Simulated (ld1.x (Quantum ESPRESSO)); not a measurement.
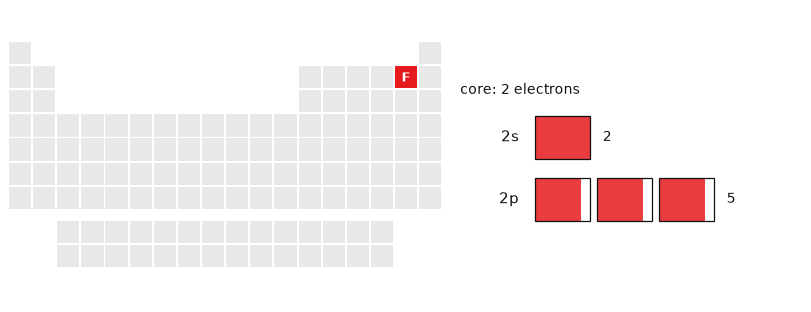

Fig. 1: Left, the place of fluorine in the periodic table; right, the valence shells of the reference configuration: a box for each of the 2l + 1 orbitals, shaded by the share of the shell that is filled, with the electron count at the right.

## F: pseudopotential generation (part 1 of 2)

- system: fluorine (F, Z = 9), core [He], reference valence 2s2 2p5, valence charge 7.
- method: TM semilocal potential, PBEsol, scalar-relativistic, made with ld1.x (Quantum ESPRESSO) 7.5

### Output
```
     Program LD1 v.7.5
     --------------------------- All-electron run ----------------------------

     F
     scalar relativistic calculation

     atomic number is  9.00
     dft =PBESOL   lsd =0 sic =0 latt =0  beta=0.20 tr2=1.0E-14
     Exchange-correlation= PBESOL
                           (   1   4  10   8   0   0   0)
     mesh =1105 r(mesh) =  99.76081 a.u. xmin = -7.00 dx = 0.01250
     1 Ry =  13.60569312 eV, c = 137.03599908

     n l     nl                  e(Ry)          e(Ha)          e(eV)
     1 0     1S 1( 2.00)       -48.5945       -24.2973      -661.1624
     2 0     2S 1( 2.00)        -2.1844        -1.0922       -29.7204
     2 1     2P 1( 5.00)        -0.8123        -0.4061       -11.0517

     final scf error:  4.9E-15 reached in  22 iterations

     Etot =    -198.896219 Ry,     -99.448109 Ha,   -2706.120913 eV

     Ekin =     198.653027 Ry,      99.326514 Ha,    2702.812129 eV
     Encl =    -476.966171 Ry,    -238.483086 Ha,   -6489.455357 eV
     Eh   =      99.223089 Ry,      49.611545 Ha,    1349.998902 eV
     Exc  =     -19.806164 Ry,      -9.903082 Ha,    -269.476588 eV

     normalization and overlap integrals

     s(1S/1S) =  1.000000  <r> =   0.1767  <r2> =    0.0421  r(max) =   0.1139
     s(2S/2S) =  1.000000  <r> =   1.0060  <r2> =    1.2343  r(max) =   0.7617
     s(2P/2P) =  1.000000  <r> =   1.1047  <r2> =    1.6352  r(max) =   0.7066

     ------------------------ End of All-electron run ------------------------

     --------------------- Generating NC pseudopotential ---------------------

      Generating local pot.: lloc=2, matching radius rcloc =   1.8500

      Wfc   2S  rcut= 0.593  Using Troullier-Martins method

      Wfc   2P  rcut= 1.695  Using Troullier-Martins method

     ------------------- End of pseudopotential generation -------------------

     --------------------------- All-electron run ----------------------------

     F
     scalar relativistic calculation

     atomic number is  9.00
     dft =PBESOL   lsd =0 sic =0 latt =0  beta=0.20 tr2=1.0E-14
     Exchange-correlation= PBESOL
                           (   1   4  10   8   0   0   0)
     mesh =1105 r(mesh) =  99.76081 a.u. xmin = -7.00 dx = 0.01250
     1 Ry =  13.60569312 eV, c = 137.03599908

     n l     nl                  e(Ry)          e(Ha)          e(eV)
     1 0     1S 1( 2.00)       -48.5945       -24.2973      -661.1624
     2 0     2S 1( 2.00)        -2.1844        -1.0922       -29.7204
     2 1     2P 1( 5.00)        -0.8123        -0.4061       -11.0517

     final scf error:  4.9E-15 reached in  22 iterations

     Etot =    -198.896219 Ry,     -99.448109 Ha,   -2706.120913 eV

     Ekin =     198.653027 Ry,      99.326514 Ha,    2702.812129 eV
     Encl =    -476.966171 Ry,    -238.483086 Ha,   -6489.455357 eV
     Eh   =      99.223089 Ry,      49.611545 Ha,    1349.998902 eV
     Exc  =     -19.806164 Ry,      -9.903082 Ha,    -269.476588 eV

     normalization and overlap integrals

     s(1S/1S) =  1.000000  <r> =   0.1767  <r2> =    0.0421  r(max) =   0.1139
     s(2S/2S) =  1.000000  <r> =   1.0060  <r2> =    1.2343  r(max) =   0.7617
     s(2P/2P) =  1.000000  <r> =   1.1047  <r2> =    1.6352  r(max) =   0.7066

     ------------------------ End of All-electron run ------------------------

     Computing logarithmic derivative in   2.00681
     Computing logarithmic derivative in   2.00681
     Computing the partial wave expansion
     R is outside the sphere for l=    0 j= 0.00
     R is outside the sphere for l=    1 j= 0.00
       no projector for channel:   2

     ---------------------- Testing the pseudopotential ----------------------

     F
     scalar relativistic calculation

     atomic number is  9.00   valence charge is  7.00
     dft =PBESOL   lsd =0 sic =0 latt =0  beta=0.20 tr2=1.0E-14
     mesh =1105 r(mesh) =  99.76081 xmin = -7.00 dx = 0.01250

     n l     nl             e AE (Ry)        e PS (Ry)    De AE-PS (Ry)
     1 0     2S   1( 2.00)       -2.18441       -2.18444        0.00003
     2 1     2P   1( 5.00)       -0.81228       -0.81228        0.00000

     eps = 4.7E-15  iter =  9

     Etot =    -198.896219 Ry,     -99.448109 Ha,   -2706.120913 eV
     Etotps =   -46.915243 Ry,     -23.457622 Ha,    -638.314402 eV

     Ekin =      30.295297 Ry,      15.147649 Ha,     412.188514 eV
     Encl =     -99.061429 Ry,     -49.530715 Ha,   -1347.799408 eV
     Ehrt =      41.111832 Ry,      20.555916 Ha,     559.354966 eV
     Ecxc =      -8.642713 Ry,      -4.321356 Ha,    -117.590098 eV
     Epseu=     -10.618230 Ry,      -5.309115 Ha,    -144.468376 eV

     ---------------------- End of pseudopotential test ----------------------
```

### Output of the test run (extracts)
```
     ---------------------- Testing the pseudopotential ----------------------

     F
     scalar relativistic calculation

     atomic number is  9.00   valence charge is  7.00
     dft =PBESOL   lsd =0 sic =0 latt =0  beta=0.20 tr2=1.0E-14
     mesh =1105 r(mesh) =  99.76081 xmin = -7.00 dx = 0.01250

     n l     nl             e AE (Ry)        e PS (Ry)    De AE-PS (Ry)
     1 0     2S   1( 2.00)       -2.18441       -2.18444        0.00003
     2 1     2P   1( 5.00)       -0.81228       -0.81228        0.00000

     eps = 9.2E-15  iter = 15

     Etot =    -198.896219 Ry,     -99.448109 Ha,   -2706.120913 eV
     Etotps =   -46.915243 Ry,     -23.457621 Ha,    -638.314397 eV

     Ekin =      30.295297 Ry,      15.147649 Ha,     412.188518 eV
     Encl =     -99.061429 Ry,     -49.530715 Ha,   -1347.799406 eV
     Ehrt =      41.111832 Ry,      20.555916 Ha,     559.354965 eV
     Ecxc =      -8.642713 Ry,      -4.321356 Ha,    -117.590098 eV
     Epseu=     -10.618230 Ry,      -5.309115 Ha,    -144.468375 eV

     ---------------------- End of pseudopotential test ----------------------

     ---------------------- Testing the pseudopotential ----------------------

     F
     scalar relativistic calculation

     atomic number is  9.00   valence charge is  7.00
     dft =PBESOL   lsd =0 sic =0 latt =0  beta=0.20 tr2=1.0E-14
     mesh =1105 r(mesh) =  99.76081 xmin = -7.00 dx = 0.01250

     n l     nl             e AE (Ry)        e PS (Ry)    De AE-PS (Ry)
     1 0     2S   1( 2.00)       -3.46782       -3.47930        0.01148  !
     2 1     2P   1( 4.00)       -2.07413       -2.07048       -0.00365

     eps = 7.1E-15  iter = 18

     Etot =    -197.476466 Ry,     -98.738233 Ha,   -2686.804198 eV
     Etotps =   -45.495554 Ry,     -22.747777 Ha,    -618.998547 eV
     dEtot_ae =       1.419752 Ry
     dEtot_ps =       1.419689 Ry,   Delta E=       0.000064 Ry

     Ekin =      28.070680 Ry,      14.035340 Ha,     381.921052 eV
     Encl =     -88.833284 Ry,     -44.416642 Ha,   -1208.638401 eV
     Ehrt =      32.556462 Ry,      16.278231 Ha,     442.953238 eV
     Ecxc =      -7.600683 Ry,      -3.800342 Ha,    -103.412563 eV
     Epseu=      -9.688729 Ry,      -4.844364 Ha,    -131.821873 eV

     ---------------------- End of pseudopotential test ----------------------

     ---------------------- Testing the pseudopotential ----------------------

     F
     scalar relativistic calculation

     atomic number is  9.00   valence charge is  7.00
     dft =PBESOL   lsd =0 sic =0 latt =0  beta=0.20 tr2=1.0E-14
     mesh =1105 r(mesh) =  99.76081 xmin = -7.00 dx = 0.01250

     n l     nl             e AE (Ry)        e PS (Ry)    De AE-PS (Ry)
     1 0     2S   1( 2.00)       -4.97983       -4.98776        0.00793  !
     2 1     2P   1( 3.00)       -3.59242       -3.55129       -0.04113  !

     eps = 5.8E-15  iter = 23

     Etot =    -194.663071 Ry,     -97.331535 Ha,   -2648.526004 eV
     Etotps =   -42.700475 Ry,     -21.350237 Ha,    -580.969554 eV
     dEtot_ae =       4.233148 Ry
     dEtot_ps =       4.214768 Ry,   Delta E=       0.018379 Ry

     Ekin =      24.476860 Ry,      12.238430 Ha,     333.024649 eV
     Encl =     -76.683035 Ry,     -38.341518 Ha,   -1043.325848 eV
     Ehrt =      23.985773 Ry,      11.992887 Ha,     326.343070 eV
     Ecxc =      -6.352858 Ry,      -3.176429 Ha,     -86.435039 eV
     Epseu=      -8.127214 Ry,      -4.063607 Ha,    -110.576386 eV

     ---------------------- End of pseudopotential test ----------------------

     ---------------------- Testing the pseudopotential ----------------------

     F
     scalar relativistic calculation

     atomic number is  9.00   valence charge is  7.00
     dft =PBESOL   lsd =0 sic =0 latt =0  beta=0.20 tr2=1.0E-14
     mesh =1105 r(mesh) =  99.76081 xmin = -7.00 dx = 0.01250

     n l     nl             e AE (Ry)        e PS (Ry)    De AE-PS (Ry)
     1 0     2S   1( 2.00)       -6.68351       -6.65547       -0.02804  !
     2 1     2P   1( 2.00)       -5.33500       -5.19771       -0.13729  !

     eps = 8.5E-15  iter = 13

     Etot =    -190.217225 Ry,     -95.108612 Ha,   -2588.037187 eV
     Etotps =   -38.337885 Ry,     -19.168943 Ha,    -521.613502 eV
     dEtot_ae =       8.678994 Ry
     dEtot_ps =       8.577358 Ry,   Delta E=       0.101636 Ry

     Ekin =      19.605819 Ry,       9.802909 Ha,     266.750753 eV
     Encl =     -63.131939 Ry,     -31.565969 Ha,    -858.953785 eV
     Ehrt =      16.126398 Ry,       8.063199 Ha,     219.410820 eV
     Ecxc =      -4.988137 Ry,      -2.494068 Ha,     -67.867058 eV
     Epseu=      -5.950026 Ry,      -2.975013 Ha,     -80.954233 eV

     ---------------------- End of pseudopotential test ----------------------

     ---------------------- Testing the pseudopotential ----------------------

     F
     scalar relativistic calculation

     atomic number is  9.00   valence charge is  7.00
     dft =PBESOL   lsd =0 sic =0 latt =0  beta=0.20 tr2=1.0E-14
     mesh =1105 r(mesh) =  99.76081 xmin = -7.00 dx = 0.01250

     n l     nl             e AE (Ry)        e PS (Ry)    De AE-PS (Ry)
     1 0     2S   1( 2.00)       -1.85443       -1.85108       -0.00336
     2 1     2P   1( 5.30)       -0.49277       -0.49144       -0.00134

     eps = 9.5E-15  iter = 18

     Etot =    -199.091187 Ry,     -99.545594 Ha,   -2708.773594 eV
     Etotps =   -47.110035 Ry,     -23.555017 Ha,    -640.964679 eV
     dEtot_ae =      -0.194968 Ry
     dEtot_ps =      -0.194792 Ry,   Delta E=      -0.000176 Ry

     Ekin =      30.685410 Ry,      15.342705 Ha,     417.496278 eV
     Encl =    -101.633130 Ry,     -50.816565 Ha,   -1382.789183 eV
     Ehrt =      43.510059 Ry,      21.755029 Ha,     591.984510 eV
     Ecxc =      -8.897168 Ry,      -4.448584 Ha,    -121.052136 eV
     Epseu=     -10.775206 Ry,      -5.387603 Ha,    -146.604148 eV

     ---------------------- End of pseudopotential test ----------------------

     ---------------------- Testing the pseudopotential ----------------------

     F
     scalar relativistic calculation

     atomic number is  9.00   valence charge is  7.00
     dft =PBESOL   lsd =0 sic =0 latt =0  beta=0.20 tr2=1.0E-14
     mesh =1105 r(mesh) =  99.76081 xmin = -7.00 dx = 0.01250

     n l     nl             e AE (Ry)        e PS (Ry)    De AE-PS (Ry)
     1 0     2S   1( 2.00)       -8.55411       -8.44411       -0.11000  !
     2 1     2P   1( 1.00)       -7.27887       -6.96797       -0.31090  !

     eps = 7.9E-15  iter = 25

     Etot =    -183.926283 Ry,     -91.963141 Ha,   -2502.444558 eV
     Etotps =   -32.263750 Ry,     -16.131875 Ha,    -438.970685 eV
     dEtot_ae =      14.969936 Ry
     dEtot_ps =      14.651493 Ry,   Delta E=       0.318443 Ry

     Ekin =      13.551749 Ry,       6.775875 Ha,     184.380940 eV
     Encl =     -48.518834 Ry,     -24.259417 Ha,    -660.132368 eV
     Ehrt =       9.472530 Ry,       4.736265 Ha,     128.880331 eV
     Ecxc =      -3.579679 Ry,      -1.789839 Ha,     -48.704012 eV
     Epseu=      -3.189516 Ry,      -1.594758 Ha,     -43.395576 eV

     ---------------------- End of pseudopotential test ----------------------

     ---------------------- Testing the pseudopotential ----------------------

     F
     scalar relativistic calculation

     atomic number is  9.00   valence charge is  7.00
     dft =PBESOL   lsd =0 sic =0 latt =0  beta=0.20 tr2=1.0E-14
     mesh =1105 r(mesh) =  99.76081 xmin = -7.00 dx = 0.01250

     n l     nl             e AE (Ry)        e PS (Ry)    De AE-PS (Ry)
     1 0     2S   1( 1.00)       -3.48092       -3.51120        0.03028  !
     2 1     2P   1( 5.00)       -2.08348       -2.10169        0.01821  !

     eps = 7.2E-15  iter = 29

     Etot =    -196.080875 Ry,     -98.040438 Ha,   -2667.816219 eV
     Etotps =   -44.086424 Ry,     -22.043212 Ha,    -599.826355 eV
     dEtot_ae =       2.815343 Ry
     dEtot_ps =       2.828819 Ry,   Delta E=      -0.013476 Ry

     Ekin =      31.825438 Ry,      15.912719 Ha,     433.007143 eV
     Encl =     -88.507504 Ry,     -44.253752 Ha,   -1204.205945 eV
     Ehrt =      32.355157 Ry,      16.177578 Ha,     440.214331 eV
     Ecxc =      -7.564061 Ry,      -3.782031 Ha,    -102.914298 eV
     Epseu=     -12.195453 Ry,      -6.097726 Ha,    -165.927586 eV

     ---------------------- End of pseudopotential test ----------------------

     ---------------------- Testing the pseudopotential ----------------------

     F
     scalar relativistic calculation

     atomic number is  9.00   valence charge is  7.00
     dft =PBESOL   lsd =0 sic =0 latt =0  beta=0.20 tr2=1.0E-14
     mesh =1105 r(mesh) =  99.76081 xmin = -7.00 dx = 0.01250

     n l     nl             e AE (Ry)        e PS (Ry)    De AE-PS (Ry)
     1 0     2S   1( 2.00)       -2.79410       -2.80051        0.00641  !
     2 1     2P   1( 4.50)       -1.40819       -1.40886        0.00068

     eps = 9.7E-15  iter = 14

     Etot =    -198.344238 Ry,     -99.172119 Ha,   -2698.610837 eV
     Etotps =   -46.362919 Ry,     -23.181459 Ha,    -630.799645 eV
     dEtot_ae =       0.551980 Ry
     dEtot_ps =       0.552324 Ry,   Delta E=      -0.000344 Ry

     Ekin =      29.359046 Ry,      14.679523 Ha,     399.450172 eV
     Encl =     -94.231383 Ry,     -47.115691 Ha,   -1282.083277 eV
     Ehrt =      36.896000 Ry,      18.448000 Ha,     501.995648 eV
     Ecxc =      -8.154145 Ry,      -4.077073 Ha,    -110.942795 eV
     Epseu=     -10.232437 Ry,      -5.116218 Ha,    -139.219392 eV

     ---------------------- End of pseudopotential test ----------------------
```

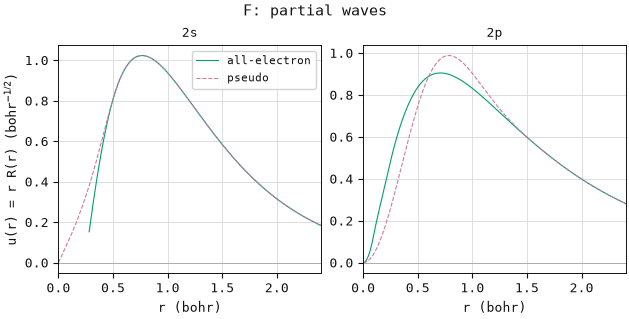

Fig. 2: Pseudo-waves (dashed) against the all-electron radial functions (solid). The innermost oscillations of some all-electron curves aren't drawn. Reference configuration 2s2 2p5.

- Matching radii: 2s at 0.60 bohr; 2p at 1.70 bohr. The curves merge smoothly, so the plot gives these only roughly.
- Nodes of the pseudo-waves: 2s has no node; 2p has no node.

(Continued in part 2.) Outcome of the run: generated.

The run behind this took 0.83 s (wall time) on one thread (processor not recorded).
